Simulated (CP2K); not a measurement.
# BGeH3Cl2 (SMILES Cl[B](Cl)[GeH3]) at 3 levels

We compute a comparison of 3 runs (AM1, PM3, PM6) of BGeH3Cl2. 

The results are computed with CP2K 2026.2.

3 further runs of the same task are left out: 3 set aside as unsound or not needed.

**1. The molecule**

The species is BGeH3Cl2 (7 atoms), meant as a singlet with charge 0. As SMILES, `Cl[B](Cl)[GeH3]`. The B2–Cl3 distance was set to 3.138 Å, away from the relaxed value. At this shape a bond of the SMILES string is far longer than usual.

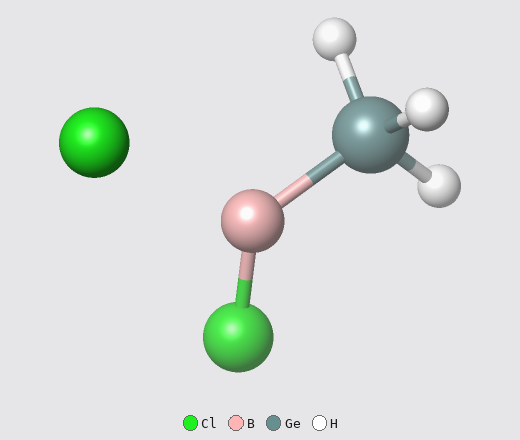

Viewed from a chosen angle; chlorine green, boron pink, germanium teal, hydrogen white.

**2. A single-point energy at AM1 (run 1)**

Input file qs.inp:

```
&GLOBAL
  PROJECT_NAME qs
  RUN_TYPE ENERGY
  PRINT_LEVEL MEDIUM
&END GLOBAL
&FORCE_EVAL
  METHOD QUICKSTEP
  &DFT
    &QS
      METHOD AM1
      EPS_DEFAULT 1.0E-10
      &SE
        &COULOMB
          CUTOFF [angstrom] 50
          RC_RANGE [angstrom] 0
        &END COULOMB
        &EXCHANGE
          CUTOFF [angstrom] 50
          RC_RANGE [angstrom] 0
        &END EXCHANGE
      &END SE
    &END QS
    ! no periodic images
    &POISSON
      PERIODIC NONE
      POISSON_SOLVER ANALYTIC
    &END POISSON
    &SCF
      SCF_GUESS ATOMIC
      EPS_SCF 1.0E-07
      MAX_SCF 40
      &OT
        MINIMIZER DIIS
        PRECONDITIONER FULL_ALL
      &END OT
      &OUTER_SCF
        EPS_SCF 1.0E-07
        MAX_SCF 8
      &END OUTER_SCF
    &END SCF
    ! extra output
    &PRINT
      &MOMENTS
        PERIODIC F
        REFERENCE COM
        MAX_MOMENT 1
      &END MOMENTS
      &MO_CUBES
        NLUMO 5
        NHOMO -1
        WRITE_CUBE F
      &END MO_CUBES
      &HIRSHFELD OFF
      &END HIRSHFELD
    &END PRINT
  &END DFT
  ! structure
  &SUBSYS
    ! vacuum box
    &CELL
      ABC 13.9 14.8 13.1
      PERIODIC NONE
    &END CELL
    &COORD
      Cl     8.881485     6.695424     8.088500
      B      7.338385     7.101724     7.391300
      Cl     5.018515     4.995877     7.559062
      Ge     7.008885     8.922124     6.467600
      H      6.575785     8.684224     5.011500
      H      5.865885     9.657924     7.186500
      H      8.265285     9.804124     6.483100
    &END COORD
  &END SUBSYS
&END FORCE_EVAL
```

Launch:

```bash
$ OMP_NUM_THREADS=1 cp2k.psmp qs.inp > qs.out
```

Log:

```text
CP2K| version string:                                       CP2K version 2026.2
[...]
 GLOBAL| Method name                                                        CP2K
[...]
 GLOBAL| Run type                                                         ENERGY
[...]
                             - Atoms:                                          7
[...]
                             - Spherical basis functions:                     19
[...]
 Number of electrons:                                                         24
[...]
     1 OT DIIS     0.15E+00    0.0     0.34392314       -31.7461129818 -3.17E+01
[...]
     6 OT DIIS     0.15E+00    0.0     0.00000009       -34.4126284318 -3.51E-12
  *** SCF run converged in     6 steps ***
  Core-core repulsion energy [eV]:                            950.35703323817222
  Core Hamiltonian energy [eV]:                             -1526.62671986318219
  Two-electron integral energy [eV]:                         -720.29111029042190
  Electronic energy [eV]:                                   -1886.77227500839308
  Total energy [eV]:                                         -936.41524177022109
  Atomic reference energy [eV]:                               940.06980420579919
  Heat of formation [kcal/mol]:                                84.27621852750036
[...]
 SE_DIPOLE| Moment [Debye]         -5.52568498      -8.23272457       1.83808825
 SE_DIPOLE| Derivative [a.u.]       0.00000000       0.00000000       0.00000000
 *** WARNING in qs_scf_post_se.F:140 :: Printing of MO cube files not ***
 *** implemented for Semi-Empirical method.                           ***
 ENERGY| Total FORCE_EVAL ( QS ) energy [hartree]            -34.412628431780462
[...]
```

Run time: 0.62 s. Hardware: 1 thread of Arm Neoverse V1, shared host.

**3. A single-point energy at PM3 (run 2)**

Input file qs.inp:

```
&GLOBAL
  PROJECT_NAME qs
  RUN_TYPE ENERGY
  PRINT_LEVEL MEDIUM
&END

&FORCE_EVAL
  METHOD QS
  &DFT
    CHARGE 0
    MULTIPLICITY 1
    &QS
      METHOD PM3
      EPS_DEFAULT 1.0E-10
      &SE
        &COULOMB
          CUTOFF [angstrom] 50
          RC_RANGE [angstrom] 0
        &END
        &EXCHANGE
          CUTOFF [angstrom] 50
          RC_RANGE [angstrom] 0
        &END
      &END
    &END
    &POISSON
      PERIODIC NONE
      POISSON_SOLVER ANALYTIC
    &END
    &SCF
      SCF_GUESS ATOMIC
      EPS_SCF 1.0E-06
      MAX_SCF 80
      ADDED_MOS 4
      &DIAGONALIZATION
        ALGORITHM STANDARD
      &END
      &MIXING
        METHOD DIRECT_P_MIXING
        ALPHA 0.4
      &END
    &END
    &PRINT
      &MOMENTS
        PERIODIC F
        REFERENCE COM
        MAX_MOMENT 1
      &END
      &MO ON
        ENERGIES T
        OCCUPATION_NUMBERS T
        NDIGITS 6
        &EACH
          QS_SCF 0
        &END
        ADD_LAST NUMERIC
      &END
      &HIRSHFELD OFF
      &END
    &END
  &END
  &SUBSYS
    &CELL
      ABC [angstrom] 19.9 20.8 19.1
      PERIODIC NONE
    &END
    &COORD
      Cl     2.780570    -0.492253     1.134138
      B      1.237470    -0.085953     0.436938
      Cl    -1.082400    -2.191800     0.604700
      Ge     0.907970     1.734447    -0.486762
      H      0.474870     1.496547    -1.942862
      H     -0.235030     2.470247     0.232138
      H      2.164370     2.616447    -0.471262
    &END
    &TOPOLOGY
      &CENTER_COORDINATES
      &END
    &END
  &END
&END
```

Launch:

```bash
$ OMP_NUM_THREADS=1 cp2k.psmp -i qs.inp > qs.out 2>&1
```

Log:

```text
CP2K| version string:                                       CP2K version 2026.2
[...]
 GLOBAL| Method name                                                        CP2K
[...]
 GLOBAL| Run type                                                         ENERGY
[...]
                             - Atoms:                                          7
[...]
                             - Spherical basis functions:                     19
[...]
 Number of electrons:                                                         24
[...]
     1 P_Mix/Diag. 0.40E+00    0.0     0.79173207       -27.1049696502 -2.71E+01
[...]
    30 DIIS/Diag.  0.33E-06    0.0     0.00000072       -30.1989450005 -1.18E-12
  *** SCF run converged in    30 steps ***
  Core-core repulsion energy [eV]:                            908.70425911835127
  Core Hamiltonian energy [eV]:                             -1238.39925601165032
  Two-electron integral energy [eV]:                         -984.12017515860964
  Electronic energy [eV]:                                   -1730.45934359095531
  Total energy [eV]:                                         -821.75508447260404
  Atomic reference energy [eV]:                               824.79320780579917
  Heat of formation [kcal/mol]:                                70.06079399525902
[...]
 SE_DIPOLE| Moment [Debye]         -5.71405620      -6.84563906       1.15522514
 SE_DIPOLE| Derivative [a.u.]       0.00000000       0.00000000       0.00000000
 ENERGY| Total FORCE_EVAL ( QS ) energy [hartree]            -30.198945000535531
[...]
```

It took 0.3 s on 1 thread of Arm Neoverse V1, shared host.

**4. A single-point energy at PM6 (run 3)**

Input file run.inp:

```
&FORCE_EVAL
  METHOD Quickstep
  &DFT
    &QS
      METHOD PM6
      EPS_DEFAULT 1.0E-10
      &SE
        &COULOMB
          CUTOFF [angstrom] 50
          RC_RANGE [angstrom] 0
        &END COULOMB
        &EXCHANGE
          CUTOFF [angstrom] 50
          RC_RANGE [angstrom] 0
        &END EXCHANGE
      &END SE
    &END QS
    &POISSON
      PERIODIC NONE
      POISSON_SOLVER ANALYTIC
    &END POISSON
    &SCF
      SCF_GUESS ATOMIC
      EPS_SCF 1.0E-07
      MAX_SCF 150
      ADDED_MOS 4
      &DIAGONALIZATION
        ALGORITHM STANDARD
      &END DIAGONALIZATION
      &MIXING
        METHOD DIRECT_P_MIXING
        ALPHA 0.4
      &END MIXING
    &END SCF
    &PRINT
      &MOMENTS
        PERIODIC F
        REFERENCE COM
        MAX_MOMENT 1
      &END MOMENTS
      &MO ON
        ENERGIES T
        OCCUPATION_NUMBERS T
        NDIGITS 6
        &EACH
          QS_SCF 0
        &END EACH
        ADD_LAST NUMERIC
      &END MO
      &HIRSHFELD OFF
      &END HIRSHFELD
    &END PRINT
  &END DFT
  &SUBSYS
    &CELL
      ABC 19.9 20.8 19.1
      PERIODIC NONE
    &END CELL
    &COORD
      Cl    11.881485     9.695424    11.088500
      B     10.338385    10.101724    10.391300
      Cl     8.018515     7.995877    10.559062
      Ge    10.008885    11.922124     9.467600
      H      9.575785    11.684224     8.011500
      H      8.865885    12.657924    10.186500
      H     11.265285    12.804124     9.483100
    &END COORD
  &END SUBSYS
&END FORCE_EVAL

&GLOBAL
  PROJECT run
  RUN_TYPE ENERGY
  PRINT_LEVEL MEDIUM
&END GLOBAL
```

Launch:

```bash
$ OMP_NUM_THREADS=1 cp2k.psmp -i run.inp > run.out 2>&1
```

Log:

```text
CP2K| version string:                                       CP2K version 2026.2
[...]
 GLOBAL| Method name                                                        CP2K
[...]
 GLOBAL| Run type                                                         ENERGY
[...]
                             - Atoms:                                          7
[...]
                             - Spherical basis functions:                     29
[...]
 Number of electrons:                                                         24
[...]
     1 P_Mix/Diag. 0.40E+00    0.0     0.78379849       -22.1907628123 -2.22E+01
[...]
    27 DIIS/Diag.  0.43E-07    0.0     0.00000010       -25.1340579042 -9.59E-14
  *** SCF run converged in    27 steps ***
  Core-core repulsion energy [eV]:                            912.61591931405087
  Core Hamiltonian energy [eV]:                             -1073.76359637396740
  Two-electron integral energy [eV]:                        -1045.56964088622112
  Electronic energy [eV]:                                   -1596.54841681707808
  Total energy [eV]:                                         -683.93249750302721
  Atomic reference energy [eV]:                               684.82682420579920
  Heat of formation [kcal/mol]:                                20.62366534062765
[...]
 SE_DIPOLE| Moment [Debye]         -6.95310970      -8.28563405       1.38422420
 SE_DIPOLE| Derivative [a.u.]       0.00000000       0.00000000       0.00000000
 ENERGY| Total FORCE_EVAL ( QS ) energy [hartree]            -25.134057904160610
[...]
```

Run time: 0.3 s. Hardware: 1 thread of Arm Neoverse V1, shared host.

**5. Overview of the runs**

| run | level | SCF convergence threshold | iteration cap | energy (Eh) | dipole moment (D) | heat of formation (kcal/mol) | wall time |
| --- | --- | --- | --- | --- | --- | --- | --- |
| 1 | AM1 | 1e-07 | 40 | -34.412628 | 10.08 | 84.3 | 0.62 s |
| 2 | PM3 | 1e-06 | 80 | -30.198945 | 8.99 | 70.1 | 0.3 s |
| 3 | PM6 | 1e-07 | 150 | -25.134058 | 10.90 | 20.6 | 0.3 s |

**6. Summary of results**

| quantity | value |
| --- | --- |
| run 3: total energy | -25.13406 Eh |
| run 3: dipole moment | 10.90 D |
| run 3: HOMO energy | -9.01 eV |
| run 3: LUMO energy | -3.77 eV |
| run 3: HOMO–LUMO gap | 5.24 eV |
| run 3: heat of formation | 20.6 kcal/mol |

In words: The dipole moment (its size) runs from 8.99 D (PM3) to 10.90 D (PM6). Force-field and semi-empirical energies have zeros of their own, so their totals don't compare. All runs together took 1.2 s, the longest 0.62 s.
